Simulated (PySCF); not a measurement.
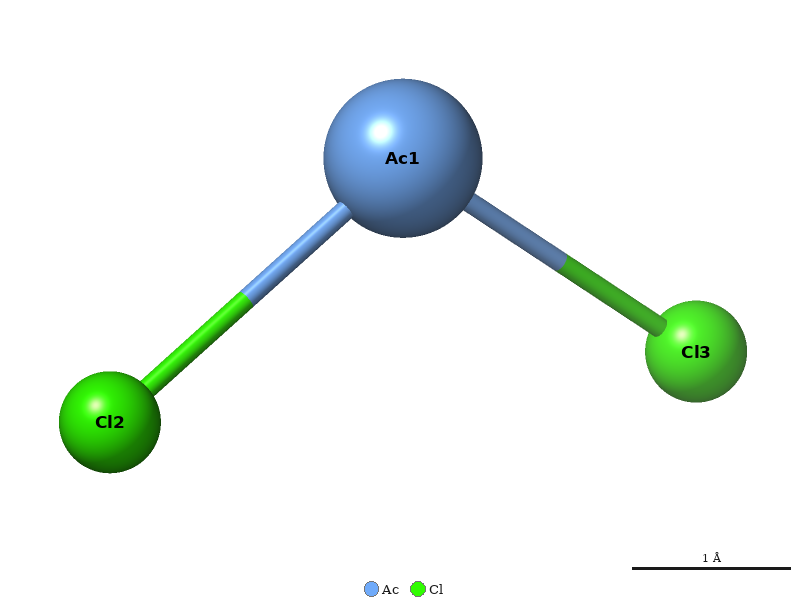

Atoms carry their numbers in the input. State: charge +1, singlet. The geometry was computed by an optimisation with PBE0/RSC97/def2-SVP with core potentials.

Give the bond lengths.

| bond | length (Å) |
| --- | --- |
| Ac1–Cl2 | 2.573 |
| Ac1–Cl3 | 2.573 |

The search tried a few shapes and spins; others may lie lower.

Run time: the calculation behind this (3 atoms in its input) needed 36 s of wall time on 4 threads (processor not recorded).
